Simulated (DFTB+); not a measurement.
# Single-point calculation, with input and output: CH3BO2

- system: CH3BO2, SMILES OB1CO1
- method: GFN2-xTB, R-SCC, dispersion built in (DFTB+ 25.1)

The geometry comes from this level: GFN2-xTB.

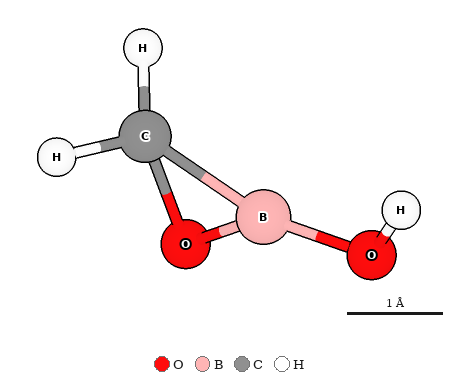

The structure (ball-and-stick view, seen at a tilt).

**The input (dftb_in.hsd)**
```
Geometry = xyzFormat {
  <<< "geo.xyz"
}
Hamiltonian = xTB {
  Method = "GFN2-xTB"
  Charge = 0
  SCCTolerance = 0.001
}
Options = {
  WriteResultsTag = Yes
}
InputVersion = 25.1
```

**File geo.xyz**
```
7

O     -1.462170     0.392320    -0.989890
B     -0.471500    -0.132090    -0.282650
C      0.805850    -0.129380     0.532900
O     -0.023160    -1.301460     0.158670
H     -1.466130     1.340720    -1.114150
H      0.824970     0.015800     1.605990
H      1.792140    -0.185910     0.089120
```

Run on 1 thread of Intel Xeon @ 2.50GHz (Skylake/Cascade Lake), 64 GiB of memory available, shared host.

Command:
```bash
dftb+ > output.log
```

**Log**
```
|  DFTB+ development version (commit: a23bfb2)

Reading input file 'dftb_in.hsd'
Parser version: 14

--------------------------------------------------------------------------------

Processed input in HSD format written to 'dftb_pin.hsd'

Starting initialization...
--------------------------------------------------------------------------------
OpenMP threads:              1
Chosen random seed:          1628588888
Current stacksize:           unlimited
Mode:                        Static calculation
Self consistent charges:     Yes
SCC-tolerance:                 0.100000E-02
Max. scc iterations:                    100
Shell resolved Hubbard:      Yes
Spin polarisation:           No
Nr. of up electrons:            11.000000
Nr. of down electrons:          11.000000
Periodic boundaries:         No
Electronic solver:           Relatively robust
Mixer:                       Broyden mixer
Mixing parameter:                  0.200000
Nr. of chrg. vec. in memory:            100
Max. SCC-cycles:                        100
tblite library version:      0.3.0
-> parametrization:          GFN2-xTB
-> repulsion:                Yes
-> dispersion:               Yes
-> halogen bonding:          No
-> electrostatics:           Yes
   -> isotropic:             Yes
   -> anisotropic:           Yes
   -> third-order:           Yes
Electronic temperature:              0.950045E-03 H      0.258520E-01 eV
Initial charges:             Set automatically (system chrg:   0.000E+00)
Included shells:             O:  s, p
                             B:  s, p
                             C:  s, p
                             H:  s
Extra options:
                             Mulliken analysis

--------------------------------------------------------------------------------

***  Geometry step: 0

 iSCC Total electronic   Diff electronic      SCC error
    1   -0.12924576E+02    0.00000000E+00    0.16111079E+01
    2   -0.13098065E+02   -0.12924576E+02    0.11722250E+01
    3   -0.13143790E+02   -0.17348914E+00    0.74019667E+00
    4   -0.13146955E+02   -0.45725695E-01    0.28621943E+00
    5   -0.13163929E+02   -0.31642599E-02    0.57930711E-01
    6   -0.13165744E+02   -0.16974748E-01    0.47415423E-01
    7   -0.13166396E+02   -0.18140961E-02    0.21886045E-01
    8   -0.13166585E+02   -0.65273143E-03    0.59652576E-02
    9   -0.13166597E+02   -0.18846384E-03    0.64179670E-02
   10   -0.13166579E+02   -0.12318969E-04    0.10302720E-02
   11   -0.13166591E+02    0.18412328E-04    0.21614656E-02
   12   -0.13166577E+02   -0.12111823E-04    0.67806890E-03

Total Energy:                      -13.0582673552 H         -355.3335 eV
Extrapolated to 0K:                -13.0582673552 H         -355.3335 eV
Total Mermin free energy:          -13.0582673552 H         -355.3335 eV
Force related energy:              -13.0582673552 H         -355.3335 eV

--------------------------------------------------------------------------------
--------------------------------------------------------------------------------
SCC                                    +       0.01 ( 86.6%)       0.02 ( 92.3%)
--------------------------------------------------------------------------------
Missing                                +       0.00 ( 13.4%)       0.00 (  7.7%)
Total                                  =       0.01 (100.0%)       0.03 (100.0%)
--------------------------------------------------------------------------------
```

**File detailed.out**
```
Fermi distribution function

Calculation with static geometry

********************************************************************************
 iSCC Total electronic   Diff electronic      SCC error
   12   -0.13166577E+02   -0.12111823E-04    0.67806890E-03
********************************************************************************

 Total charge:    -0.00000000

 Atomic gross charges (e)
 Atom           Charge
    1      -0.42499422
    2       0.45402085
    3      -0.06297085
    4      -0.36158000
    5       0.32003666
    6       0.03772981
    7       0.03775775

Nr. of electrons (up):     22.00000000
Atom populations (up)
 Atom       Population
    1       6.42499422
    2       2.54597915
    3       4.06297085
    4       6.36158000
    5       0.67996334
    6       0.96227019
    7       0.96224225

l-shell populations (up)
 Atom Sh.   l       Population
    1   1   0       1.67068854
    1   2   1       4.75430568
    2   1   0       0.75737450
    2   2   1       1.78860465
    3   1   0       1.04164421
    3   2   1       3.02132664
    4   1   0       1.71693899
    4   2   1       4.64464101
    5   1   0       0.67996334
    6   1   0       0.96227019
    7   1   0       0.96224225

Orbital populations (up)
 Atom Sh.   l   m       Population  Label
    1   1   0   0       1.67068854  s
    1   2   1  -1       1.36493562  p_y
    1   2   1   0       1.71571597  p_z
    1   2   1   1       1.67365409  p_x
    2   1   0   0       0.75737450  s
    2   2   1  -1       0.70794321  p_y
    2   2   1   0       0.49494263  p_z
    2   2   1   1       0.58571881  p_x
    3   1   0   0       1.04164421  s
    3   2   1  -1       1.04783636  p_y
    3   2   1   0       1.02580414  p_z
    3   2   1   1       0.94768614  p_x
    4   1   0   0       1.71693899  s
    4   2   1  -1       1.44955542  p_y
    4   2   1   0       1.67098714  p_z
    4   2   1   1       1.52409846  p_x
    5   1   0   0       0.67996334  s
    6   1   0   0       0.96227019  s
    7   1   0   0       0.96224225  s

Fermi level:                        -0.2818308665 H           -7.6690 eV
Band energy:                       -12.1378488583 H         -330.2877 eV
TS:                                  0.0000000000 H            0.0000 eV
Band free energy (E-TS):           -12.1378488583 H         -330.2877 eV
Extrapolated E(0K):                -12.1378488583 H         -330.2877 eV
Input / Output electrons (q):     22.0000000000     22.0000000000

Energy H0:                         -13.2402864030 H         -360.2865 eV
Energy SCC:                          0.0737093031 H            2.0057 eV
Total Electronic energy:           -13.1665770999 H         -358.2808 eV
Repulsive energy:                    0.1105140288 H            3.0072 eV
Total energy:                      -13.0582673552 H         -355.3335 eV
Extrapolated to 0:                 -13.0582673552 H         -355.3335 eV
Total Mermin free energy:          -13.0582673552 H         -355.3335 eV
Force related energy:              -13.0582673552 H         -355.3335 eV

Non-constrained calculation

SCC converged

Dipole moment:    0.02630983    1.30693071   -0.15117320 au
Dipole moment:    0.06687292    3.32188678   -0.38424397 Debye
```

**File band.out**
```
 KPT            1  SPIN            1  KWEIGHT    1.0000000000000000
     1    -19.4440  2.00000
     2    -18.7332  2.00000
     3    -16.7780  2.00000
     4    -16.2890  2.00000
     5    -14.8895  2.00000
     6    -14.7401  2.00000
     7    -14.2269  2.00000
     8    -13.7678  2.00000
     9    -13.6026  2.00000
    10    -11.7134  2.00000
    11    -10.9594  2.00000
    12     -4.3786  0.00000
    13     -1.5312  0.00000
    14      1.4265  0.00000
    15      2.3439  0.00000
    16      5.8642  0.00000
    17      7.0371  0.00000
    18      8.9879  0.00000
    19     25.3162  0.00000
```

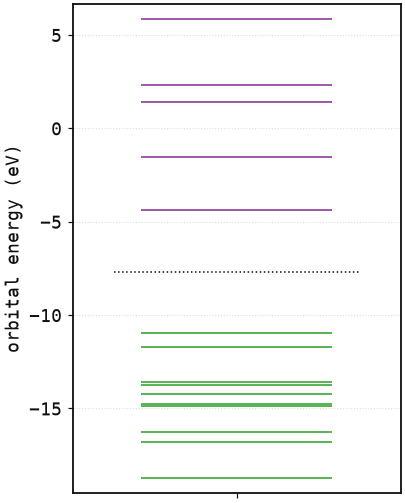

Orbital energies near the frontier; the dotted line parts filled from empty levels, and levels within 0.02 eV of each other stand side by side. Highest filled −10.96 eV, lowest empty −4.38 eV, 6.58 eV apart.

**Summary**

```tsv
quantity	value
outcome	converged
Mermin free energy	−13.058267 hartree
basis functions	19
HOMO	−10.96 eV
LUMO	−4.38 eV
dipole moment	3.34 D
peak memory	0.072 GiB
```

**Remarks**

Settings chosen away from the usual ones: scf_conv. These settings are looser than, or depart from, a standard set-up, so the numbers are not reference values for this system.

Run time: the DFTB+ run behind this (7 atoms in its input) took 0.08 s on one thread of Intel Xeon Platinum 8259CL (Skylake/Cascade Lake). The machine was shared, so the time is rough.
